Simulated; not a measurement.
**CH3Cl3Si: molecular dynamics (part 1 of 3)**

- system: CH3Cl3Si
- method: RKS PBE/def2-SVP

It belongs to a series of runs on one base structure; here: dynamics from the start. Figures and captions count atoms from 1; the log counts them from 0 in places.

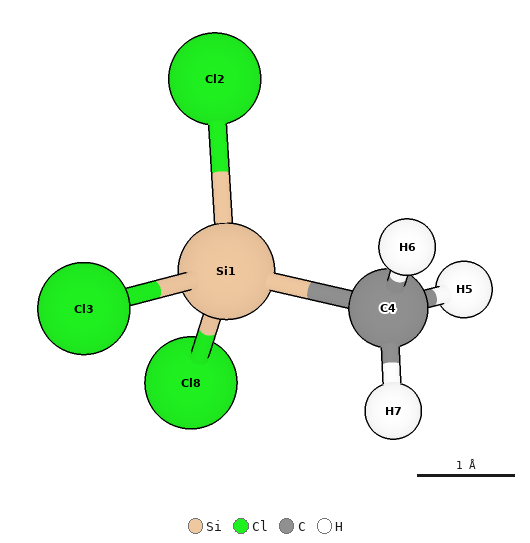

Fig. 1: The structure as given in the input (ball-and-stick view, seen at a tilt; atoms are numbered from 1 in the order of the input).

The input
```yaml
crystal:
  periodic: [false, false, false]
  atoms:
    - { symbol: Si, position_ang: [-0.002697, 0.005245, -0.001748] }
    - { symbol: Cl, position_ang: [-0.21288, -0.167438, 2.051083] }
    - { symbol: Cl, position_ang: [2.017681, 0.100845, -0.445584] }
    - { symbol: C, position_ang: [-0.880264, 1.5252, -0.622375] }
    - { symbol: H, position_ang: [-1.962763, 1.458505, -0.39457] }
    - { symbol: H, position_ang: [-0.465764, 2.429283, -0.133516] }
    - { symbol: H, position_ang: [-0.7494, 1.618273, -1.718905] }
    - { symbol: Cl, position_ang: [-0.785514, -1.696713, -0.884186] }
basis:
  gaussian: { orbitals: def2-SVP }
hamiltonian:
  xc: pbe
md:
  timestep: 0.25
  n_steps: 166
  ensemble: nve_milne
  temperature: 300.0
  initial_velocities: maxwell_boltzmann
  seed: 14965
  masses: [{ species: H, mass: 3.016 }]
```

Run as:
```bash
dft run input.yaml --threads 4 --pin off --max-ram 5120MiB --backend cpu --events-out ev --progress --plain --runs-dir out
```

What the program printed
```
Engine: dft, aarch64-unknown-linux-gnu
Functional definition: PBE
  parameter kappa = 0.804
  parameter beta = 0.06672455060314922
  exchange = pbe_x(kappa = kappa, mu = beta*pi^2/3)
  correlation = pbe_c(beta = beta)
1113 factors; their error is unknown
mean field evaluation 1: about -46493.6202 eV, gradient 5.2e1 eV
mean field evaluation 2: about -46484.6900 eV, gradient 7.1e1 eV
mean field evaluation 4: about -46500.1167 eV, gradient 4.0e0 eV
mean field evaluation 8: about -46500.1562 eV, gradient 1.2e-1 eV
mean field evaluation 16: about -46500.0806 eV, gradient 8.8e-5 eV
mean field -46500.08059003 eV, -1708.8464427971 hartree, gradient 1.9e-5 eV, S^2 0.000000; 0 other end points of the search recorded, 0 dependent functions left out
the calculation of the forces begins
reference -46500.08062127 eV, -1708.8464439449 hartree; 37, 37 occupied and 64, 64 virtual orbitals, 1113 factors
md step     0: t =     0.00 fs  T =   300.0 K  F+E_penalty+E_count = -46500.08059003 eV  E_kin = 0.232668 eV  conserved = -46499.84792204 eV  (27 SCF iters)
these checks for a lower state are left out or cut short: starts, cluster_reference, orbital_swaps, neighbouring_geometries, increment
1113 factors; their error is unknown
mean field -46500.07998405 eV, -1708.8464205277 hartree, gradient 1.8e-5 eV, S^2 0.000000; 0 other end points of the search recorded, 0 dependent functions left out
the calculation of the forces begins
reference -46500.08001528 eV, -1708.8464216751 hartree; 37, 37 occupied and 64, 64 virtual orbitals, 1113 factors
md step     1: t =     0.25 fs  T =   299.2 K  F+E_penalty+E_count = -46500.07998405 eV  E_kin = 0.232064 eV  conserved = -46499.84792013 eV  (22 SCF iters)
[... from here on the SCF iterations and repeated set-up lines of each step are left out, up to the last step ...]
md step     2: t =     0.50 fs  T =   297.0 K  F+E_penalty+E_count = -46500.07826766 eV  E_kin = 0.230345 eV  conserved = -46499.84792244 eV  (22 SCF iters)
md step     3: t =     0.75 fs  T =   293.4 K  F+E_penalty+E_count = -46500.07549335 eV  E_kin = 0.227571 eV  conserved = -46499.84792280 eV  (22 SCF iters)
md step     4: t =     1.00 fs  T =   288.6 K  F+E_penalty+E_count = -46500.07173692 eV  E_kin = 0.223815 eV  conserved = -46499.84792240 eV  (22 SCF iters)
md step     5: t =     1.25 fs  T =   282.6 K  F+E_penalty+E_count = -46500.06709451 eV  E_kin = 0.219172 eV  conserved = -46499.84792232 eV  (22 SCF iters)
md step     6: t =     1.50 fs  T =   275.6 K  F+E_penalty+E_count = -46500.06167873 eV  E_kin = 0.213756 eV  conserved = -46499.84792273 eV  (22 SCF iters)
md step     7: t =     1.75 fs  T =   267.8 K  F+E_penalty+E_count = -46500.05561526 eV  E_kin = 0.207693 eV  conserved = -46499.84792243 eV  (22 SCF iters)
md step     8: t =     2.00 fs  T =   259.3 K  F+E_penalty+E_count = -46500.04903940 eV  E_kin = 0.201117 eV  conserved = -46499.84792236 eV  (22 SCF iters)
md step     9: t =     2.25 fs  T =   250.4 K  F+E_penalty+E_count = -46500.04209244 eV  E_kin = 0.194170 eV  conserved = -46499.84792262 eV  (22 SCF iters)
md step    10: t =     2.50 fs  T =   241.1 K  F+E_penalty+E_count = -46500.03491859 eV  E_kin = 0.186996 eV  conserved = -46499.84792237 eV  (22 SCF iters)
md step    11: t =     2.75 fs  T =   231.8 K  F+E_penalty+E_count = -46500.02766156 eV  E_kin = 0.179739 eV  conserved = -46499.84792232 eV  (22 SCF iters)
md step    12: t =     3.00 fs  T =   222.5 K  F+E_penalty+E_count = -46500.02046188 eV  E_kin = 0.172539 eV  conserved = -46499.84792259 eV  (22 SCF iters)
md step    13: t =     3.25 fs  T =   213.4 K  F+E_penalty+E_count = -46500.01345411 eV  E_kin = 0.165532 eV  conserved = -46499.84792237 eV  (22 SCF iters)
md step    14: t =     3.50 fs  T =   204.8 K  F+E_penalty+E_count = -46500.00676492 eV  E_kin = 0.158842 eV  conserved = -46499.84792263 eV  (22 SCF iters)
md step    15: t =     3.75 fs  T =   196.7 K  F+E_penalty+E_count = -46500.00050962 eV  E_kin = 0.152587 eV  conserved = -46499.84792281 eV  (22 SCF iters)
md step    16: t =     4.00 fs  T =   189.4 K  F+E_penalty+E_count = -46499.99479200 eV  E_kin = 0.146869 eV  conserved = -46499.84792271 eV  (22 SCF iters)
md step    17: t =     4.25 fs  T =   182.8 K  F+E_penalty+E_count = -46499.98970162 eV  E_kin = 0.141779 eV  conserved = -46499.84792268 eV  (22 SCF iters)
md step    18: t =     4.50 fs  T =   177.1 K  F+E_penalty+E_count = -46499.98531257 eV  E_kin = 0.137390 eV  conserved = -46499.84792267 eV  (22 SCF iters)
md step    19: t =     4.75 fs  T =   172.5 K  F+E_penalty+E_count = -46499.98168267 eV  E_kin = 0.133760 eV  conserved = -46499.84792269 eV  (22 SCF iters)
md step    20: t =     5.00 fs  T =   168.8 K  F+E_penalty+E_count = -46499.97885180 eV  E_kin = 0.130929 eV  conserved = -46499.84792268 eV  (22 SCF iters)
md step    21: t =     5.25 fs  T =   166.2 K  F+E_penalty+E_count = -46499.97684207 eV  E_kin = 0.128919 eV  conserved = -46499.84792275 eV  (22 SCF iters)
md step    22: t =     5.50 fs  T =   164.7 K  F+E_penalty+E_count = -46499.97565665 eV  E_kin = 0.127734 eV  conserved = -46499.84792279 eV  (22 SCF iters)
md step    23: t =     5.75 fs  T =   164.2 K  F+E_penalty+E_count = -46499.97528025 eV  E_kin = 0.127357 eV  conserved = -46499.84792278 eV  (22 SCF iters)
md step    24: t =     6.00 fs  T =   164.7 K  F+E_penalty+E_count = -46499.97567894 eV  E_kin = 0.127756 eV  conserved = -46499.84792268 eV  (26 SCF iters)
md step    25: t =     6.25 fs  T =   166.2 K  F+E_penalty+E_count = -46499.97680049 eV  E_kin = 0.128878 eV  conserved = -46499.84792280 eV  (22 SCF iters)
md step    26: t =     6.50 fs  T =   168.5 K  F+E_penalty+E_count = -46499.97857528 eV  E_kin = 0.130652 eV  conserved = -46499.84792283 eV  (22 SCF iters)
md step    27: t =     6.75 fs  T =   171.5 K  F+E_penalty+E_count = -46499.98091735 eV  E_kin = 0.132995 eV  conserved = -46499.84792265 eV  (22 SCF iters)
md step    28: t =     7.00 fs  T =   175.1 K  F+E_penalty+E_count = -46499.98372571 eV  E_kin = 0.135803 eV  conserved = -46499.84792283 eV  (22 SCF iters)
md step    29: t =     7.25 fs  T =   179.2 K  F+E_penalty+E_count = -46499.98688633 eV  E_kin = 0.138963 eV  conserved = -46499.84792287 eV  (22 SCF iters)
md step    30: t =     7.50 fs  T =   183.5 K  F+E_penalty+E_count = -46499.99027429 eV  E_kin = 0.142352 eV  conserved = -46499.84792260 eV  (22 SCF iters)
md step    31: t =     7.75 fs  T =   188.0 K  F+E_penalty+E_count = -46499.99375616 eV  E_kin = 0.145833 eV  conserved = -46499.84792273 eV  (22 SCF iters)
md step    32: t =     8.00 fs  T =   192.5 K  F+E_penalty+E_count = -46499.99719366 eV  E_kin = 0.149271 eV  conserved = -46499.84792279 eV  (22 SCF iters)
md step    33: t =     8.25 fs  T =   196.7 K  F+E_penalty+E_count = -46500.00044636 eV  E_kin = 0.152524 eV  conserved = -46499.84792245 eV  (22 SCF iters)
md step    34: t =     8.50 fs  T =   200.4 K  F+E_penalty+E_count = -46500.00337578 eV  E_kin = 0.155453 eV  conserved = -46499.84792274 eV  (22 SCF iters)
md step    35: t =     8.75 fs  T =   203.6 K  F+E_penalty+E_count = -46500.00584955 eV  E_kin = 0.157927 eV  conserved = -46499.84792280 eV  (22 SCF iters)
md step    36: t =     9.00 fs  T =   206.1 K  F+E_penalty+E_count = -46500.00774563 eV  E_kin = 0.159823 eV  conserved = -46499.84792242 eV  (22 SCF iters)
md step    37: t =     9.25 fs  T =   207.6 K  F+E_penalty+E_count = -46500.00895679 eV  E_kin = 0.161034 eV  conserved = -46499.84792277 eV  (22 SCF iters)
md step    38: t =     9.50 fs  T =   208.2 K  F+E_penalty+E_count = -46500.00939494 eV  E_kin = 0.161472 eV  conserved = -46499.84792279 eV  (22 SCF iters)
md step    39: t =     9.75 fs  T =   207.7 K  F+E_penalty+E_count = -46500.00899568 eV  E_kin = 0.161073 eV  conserved = -46499.84792239 eV  (22 SCF iters)
md step    40: t =    10.00 fs  T =   206.0 K  F+E_penalty+E_count = -46500.00772178 eV  E_kin = 0.159799 eV  conserved = -46499.84792273 eV  (22 SCF iters)
md step    41: t =    10.25 fs  T =   203.3 K  F+E_penalty+E_count = -46500.00556664 eV  E_kin = 0.157644 eV  conserved = -46499.84792279 eV  (22 SCF iters)
md step    42: t =    10.50 fs  T =   199.4 K  F+E_penalty+E_count = -46500.00255659 eV  E_kin = 0.154634 eV  conserved = -46499.84792240 eV  (22 SCF iters)
md step    43: t =    10.75 fs  T =   194.5 K  F+E_penalty+E_count = -46499.99875222 eV  E_kin = 0.150829 eV  conserved = -46499.84792273 eV  (22 SCF iters)
md step    44: t =    11.00 fs  T =   188.7 K  F+E_penalty+E_count = -46499.99424826 eV  E_kin = 0.146325 eV  conserved = -46499.84792279 eV  (22 SCF iters)
md step    45: t =    11.25 fs  T =   182.1 K  F+E_penalty+E_count = -46499.98917206 eV  E_kin = 0.141250 eV  conserved = -46499.84792244 eV  (22 SCF iters)
md step    46: t =    11.50 fs  T =   175.0 K  F+E_penalty+E_count = -46499.98368048 eV  E_kin = 0.135758 eV  conserved = -46499.84792275 eV  (22 SCF iters)
md step    47: t =    11.75 fs  T =   167.7 K  F+E_penalty+E_count = -46499.97795491 eV  E_kin = 0.130032 eV  conserved = -46499.84792282 eV  (22 SCF iters)
md step    48: t =    12.00 fs  T =   160.2 K  F+E_penalty+E_count = -46499.97219511 eV  E_kin = 0.124273 eV  conserved = -46499.84792260 eV  (28 SCF iters)
md step    49: t =    12.25 fs  T =   153.0 K  F+E_penalty+E_count = -46499.96661116 eV  E_kin = 0.118688 eV  conserved = -46499.84792285 eV  (22 SCF iters)
md step    50: t =    12.50 fs  T =   146.3 K  F+E_penalty+E_count = -46499.96141505 eV  E_kin = 0.113492 eV  conserved = -46499.84792291 eV  (22 SCF iters)
md step    51: t =    12.75 fs  T =   140.4 K  F+E_penalty+E_count = -46499.95681104 eV  E_kin = 0.108888 eV  conserved = -46499.84792270 eV  (22 SCF iters)
md step    52: t =    13.00 fs  T =   135.5 K  F+E_penalty+E_count = -46499.95298643 eV  E_kin = 0.105064 eV  conserved = -46499.84792288 eV  (22 SCF iters)
md step    53: t =    13.25 fs  T =   131.7 K  F+E_penalty+E_count = -46499.95010214 eV  E_kin = 0.102180 eV  conserved = -46499.84792261 eV  (22 SCF iters)
md step    54: t =    13.50 fs  T =   129.4 K  F+E_penalty+E_count = -46499.94828617 eV  E_kin = 0.100364 eV  conserved = -46499.84792249 eV  (22 SCF iters)
md step    55: t =    13.75 fs  T =   128.6 K  F+E_penalty+E_count = -46499.94762566 eV  E_kin = 0.099703 eV  conserved = -46499.84792258 eV  (22 SCF iters)
md step    56: t =    14.00 fs  T =   129.3 K  F+E_penalty+E_count = -46499.94816372 eV  E_kin = 0.100241 eV  conserved = -46499.84792258 eV  (22 SCF iters)
md step    57: t =    14.25 fs  T =   131.5 K  F+E_penalty+E_count = -46499.94989734 eV  E_kin = 0.101975 eV  conserved = -46499.84792256 eV  (22 SCF iters)
md step    58: t =    14.50 fs  T =   135.2 K  F+E_penalty+E_count = -46499.95277796 eV  E_kin = 0.104855 eV  conserved = -46499.84792254 eV  (22 SCF iters)
md step    59: t =    14.75 fs  T =   140.3 K  F+E_penalty+E_count = -46499.95671416 eV  E_kin = 0.108792 eV  conserved = -46499.84792252 eV  (22 SCF iters)
md step    60: t =    15.00 fs  T =   146.5 K  F+E_penalty+E_count = -46499.96157664 eV  E_kin = 0.113654 eV  conserved = -46499.84792259 eV  (22 SCF iters)
md step    61: t =    15.25 fs  T =   153.8 K  F+E_penalty+E_count = -46499.96720492 eV  E_kin = 0.119282 eV  conserved = -46499.84792247 eV  (22 SCF iters)
md step    62: t =    15.50 fs  T =   161.8 K  F+E_penalty+E_count = -46499.97341496 eV  E_kin = 0.125493 eV  conserved = -46499.84792244 eV  (22 SCF iters)
md step    63: t =    15.75 fs  T =   170.3 K  F+E_penalty+E_count = -46499.98000768 eV  E_kin = 0.132085 eV  conserved = -46499.84792259 eV  (22 SCF iters)
md step    64: t =    16.00 fs  T =   179.0 K  F+E_penalty+E_count = -46499.98677764 eV  E_kin = 0.138855 eV  conserved = -46499.84792240 eV  (22 SCF iters)
md step    65: t =    16.25 fs  T =   187.7 K  F+E_penalty+E_count = -46499.99352116 eV  E_kin = 0.145599 eV  conserved = -46499.84792242 eV  (22 SCF iters)
md step    66: t =    16.50 fs  T =   196.1 K  F+E_penalty+E_count = -46500.00004359 eV  E_kin = 0.152121 eV  conserved = -46499.84792263 eV  (22 SCF iters)
md step    67: t =    16.75 fs  T =   204.0 K  F+E_penalty+E_count = -46500.00616627 eV  E_kin = 0.158244 eV  conserved = -46499.84792238 eV  (22 SCF iters)
md step    68: t =    17.00 fs  T =   211.2 K  F+E_penalty+E_count = -46500.01173114 eV  E_kin = 0.163809 eV  conserved = -46499.84792233 eV  (22 SCF iters)
md step    69: t =    17.25 fs  T =   217.5 K  F+E_penalty+E_count = -46500.01660476 eV  E_kin = 0.168682 eV  conserved = -46499.84792263 eV  (22 SCF iters)
md step    70: t =    17.50 fs  T =   222.8 K  F+E_penalty+E_count = -46500.02068089 eV  E_kin = 0.172759 eV  conserved = -46499.84792235 eV  (22 SCF iters)
md step    71: t =    17.75 fs  T =   226.9 K  F+E_penalty+E_count = -46500.02388159 eV  E_kin = 0.175959 eV  conserved = -46499.84792233 eV  (22 SCF iters)
md step    72: t =    18.00 fs  T =   229.8 K  F+E_penalty+E_count = -46500.02615738 eV  E_kin = 0.178235 eV  conserved = -46499.84792266 eV  (22 SCF iters)
md step    73: t =    18.25 fs  T =   231.5 K  F+E_penalty+E_count = -46500.02748652 eV  E_kin = 0.179564 eV  conserved = -46499.84792236 eV  (22 SCF iters)
md step    74: t =    18.50 fs  T =   232.0 K  F+E_penalty+E_count = -46500.02787346 eV  E_kin = 0.179951 eV  conserved = -46499.84792238 eV  (28 SCF iters)
md step    75: t =    18.75 fs  T =   231.3 K  F+E_penalty+E_count = -46500.02734644 eV  E_kin = 0.179424 eV  conserved = -46499.84792272 eV  (22 SCF iters)
md step    76: t =    19.00 fs  T =   229.6 K  F+E_penalty+E_count = -46500.02595529 eV  E_kin = 0.178033 eV  conserved = -46499.84792243 eV  (22 SCF iters)
md step    77: t =    19.25 fs  T =   226.7 K  F+E_penalty+E_count = -46500.02376841 eV  E_kin = 0.175846 eV  conserved = -46499.84792240 eV  (22 SCF iters)
md step    78: t =    19.50 fs  T =   223.0 K  F+E_penalty+E_count = -46500.02086993 eV  E_kin = 0.172947 eV  conserved = -46499.84792280 eV  (22 SCF iters)
md step    79: t =    19.75 fs  T =   218.5 K  F+E_penalty+E_count = -46500.01735632 eV  E_kin = 0.169434 eV  conserved = -46499.84792253 eV  (22 SCF iters)
md step    80: t =    20.00 fs  T =   213.3 K  F+E_penalty+E_count = -46500.01333415 eV  E_kin = 0.165412 eV  conserved = -46499.84792264 eV  (22 SCF iters)
md step    81: t =    20.25 fs  T =   207.6 K  F+E_penalty+E_count = -46500.00891628 eV  E_kin = 0.160993 eV  conserved = -46499.84792292 eV  (22 SCF iters)
md step    82: t =    20.50 fs  T =   201.5 K  F+E_penalty+E_count = -46500.00422000 eV  E_kin = 0.156297 eV  conserved = -46499.84792269 eV  (22 SCF iters)
md step    83: t =    20.75 fs  T =   195.3 K  F+E_penalty+E_count = -46499.99936394 eV  E_kin = 0.151441 eV  conserved = -46499.84792267 eV  (22 SCF iters)
md step    84: t =    21.00 fs  T =   189.0 K  F+E_penalty+E_count = -46499.99446580 eV  E_kin = 0.146543 eV  conserved = -46499.84792289 eV  (22 SCF iters)
md step    85: t =    21.25 fs  T =   182.7 K  F+E_penalty+E_count = -46499.98964004 eV  E_kin = 0.141717 eV  conserved = -46499.84792271 eV  (22 SCF iters)
md step    86: t =    21.50 fs  T =   176.7 K  F+E_penalty+E_count = -46499.98499595 eV  E_kin = 0.137073 eV  conserved = -46499.84792270 eV  (22 SCF iters)
md step    87: t =    21.75 fs  T =   171.1 K  F+E_penalty+E_count = -46499.98063572 eV  E_kin = 0.132713 eV  conserved = -46499.84792285 eV  (22 SCF iters)
md step    88: t =    22.00 fs  T =   166.0 K  F+E_penalty+E_count = -46499.97665272 eV  E_kin = 0.128730 eV  conserved = -46499.84792273 eV  (22 SCF iters)
md step    89: t =    22.25 fs  T =   161.4 K  F+E_penalty+E_count = -46499.97313013 eV  E_kin = 0.125207 eV  conserved = -46499.84792273 eV  (22 SCF iters)
md step    90: t =    22.50 fs  T =   157.6 K  F+E_penalty+E_count = -46499.97013952 eV  E_kin = 0.122217 eV  conserved = -46499.84792280 eV  (22 SCF iters)
md step    91: t =    22.75 fs  T =   154.5 K  F+E_penalty+E_count = -46499.96773968 eV  E_kin = 0.119817 eV  conserved = -46499.84792276 eV  (22 SCF iters)
md step    92: t =    23.00 fs  T =   152.2 K  F+E_penalty+E_count = -46499.96597576 eV  E_kin = 0.118053 eV  conserved = -46499.84792276 eV  (23 SCF iters)
md step    93: t =    23.25 fs  T =   150.8 K  F+E_penalty+E_count = -46499.96487850 eV  E_kin = 0.116956 eV  conserved = -46499.84792275 eV  (23 SCF iters)
md step    94: t =    23.50 fs  T =   150.3 K  F+E_penalty+E_count = -46499.96446349 eV  E_kin = 0.116541 eV  conserved = -46499.84792279 eV  (23 SCF iters)
md step    95: t =    23.75 fs  T =   150.6 K  F+E_penalty+E_count = -46499.96473100 eV  E_kin = 0.116808 eV  conserved = -46499.84792280 eV  (23 SCF iters)
```

Run time: the PBE/def2-SVP dynamics run behind this (8 atoms in its input) took 2.1 min of wall time on 4 threads of Arm Neoverse V2, with a peak memory of 0.15 GiB. The host was shared with other jobs. The program was a development build.
